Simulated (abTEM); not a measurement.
# TlBr seen along [110] in a scanning transmission electron microscope

TlBr, cubic, space group Fm3̄m (No. 225); a = 6.762 Å. Multislice simulation (abTEM) with 100 keV electrons focused to a probe of 25 mrad half-angle, through 19 Å of crystal along [110], averaged over 2 snapshots of vibrating atoms. The potential is that of free atoms plus the change by bonding from a density by PBE in GPAW (a 450 eV cutoff and 5 × 5 × 5 k-points). The annular bright-field detector collects from 12 to 25 mrad. Columns that are equal by symmetry are averaged.

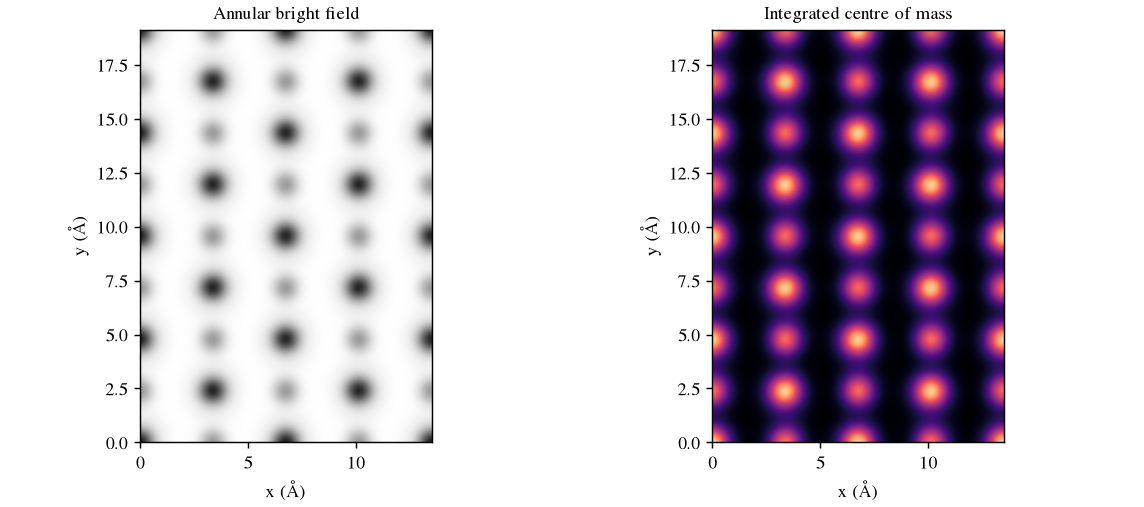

The right picture shows the integrated centre-of-mass signal, which is built from the deflection of the beam.

**The picture is made of Br and Tl columns. Which are the darkest spots in the annular bright field?** The Tl columns, 60 % under the open gap; the others are 28 % under it at most.

**How far apart are neighbouring Tl columns in a horizontal row?** 6.76 Å.

TlBr normally takes another structure (Pm3̄m).

The run (abTEM, STEM image, TlBr) took 24 s on 1 thread of Arm Neoverse V1, shared host.
